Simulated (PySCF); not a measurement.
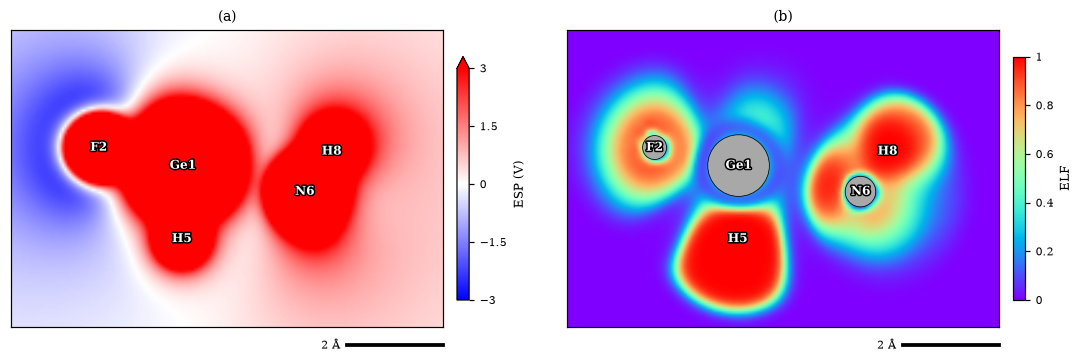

Figure 1: FGeH₃···NH₃. (a) electrostatic potential; (b) ELF on the plane of atoms F2, Ge1 and H5. Grey discs cover the atomic cores in the ELF map.

Geometry: PBE0-D3(BJ)/def2-SVPD.

All numbers below come from PySCF, wB97M-D3(BJ)/def2-TZVPD, SCF density, gas phase.

The calculation's input:

```
{"job": {"kind": "inter", "xc": "wB97M-D3(BJ)", "basis": "def2-TZVPD", "pairs": false}, "charge": 0, "multiplicity": 1, "parts": [{"atoms": "0-4", "charge": 0, "multiplicity": 1}, {"atoms": "5-8", "charge": 0, "multiplicity": 1}]}
Ge    -0.236705     0.229406     0.195432
F      1.271591    -0.572930    -0.351304
H     -1.250614    -0.333509    -0.804749
H      0.136739     1.705039     0.028096
H     -0.342564    -0.286957     1.633106
N     -2.425512     1.395859     0.986022
H     -2.236948     2.103021     1.691380
H     -2.899170     1.855344     0.212967
H     -3.077715     0.729045     1.389934
```

Command:

```sh
OMP_NUM_THREADS=1 python cluster_run.py task.json out
```

### What does the map show?

Atoms in the plane: Ge, F, H and N. Ge1···N6 (2.60 Å): the ELF peaks at about 0.95 in the valence shell of N, 0.7 Å from its nucleus, and is about 0.20 at the midpoint. Ge–F (1.79 Å): the ELF peaks at about 0.80 in the valence shell of F, 0.5 Å from its nucleus, and is about 0.25 at the midpoint. N–H (1.02 Å): the ELF climbs to about 1 towards the hydrogen, as it does in any bond to H (an ordinary covalent bond to hydrogen). Ge–H (1.53 Å): the ELF climbs to about 1 towards the hydrogen. The ELF also peaks beside F2, away from the bonds: lone-pair regions. Outside the dense part of the complex the potential is most negative (−2.2 V) near F2.

Cost: the PySCF run behind this (9 atoms in its input) took 24 s on one thread of Intel Xeon 6975P-C, with a peak memory of 0.6 GiB. The host was shared, so the time is rough.
